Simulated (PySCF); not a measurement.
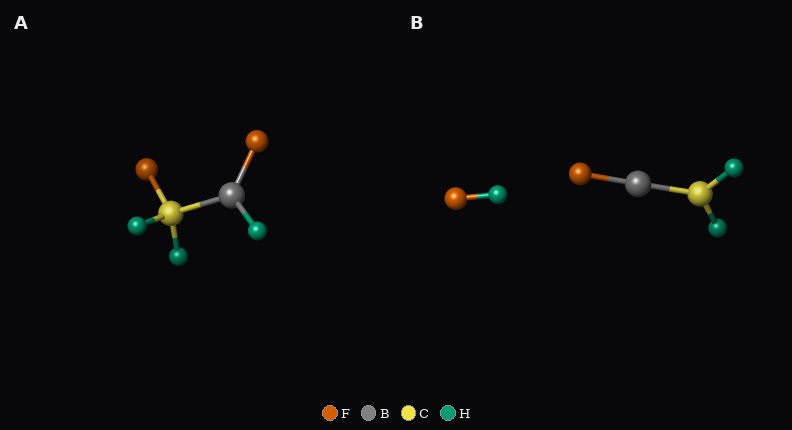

2 stationary structures of one formula. Geometries: PBE-D4/def2-SVP. Electronic energies: PBE-D4/def2-SVP (PySCF 2.14.0), without zero-point energy. No frequency run is at hand to confirm each as a minimum. Each is one conformer, not always the lowest.

Rank them by energy, lowest first.

A is lowest (Cs); B lies 159.7 kJ/mol above it.

Time and hardware: of two timed runs behind this (inputs of 7 atoms), the shorter took 2.9 min of wall time and the longer 16 min, on 2 threads of AMD EPYC 9R45. The hosts were shared with other jobs, which can slow a run.
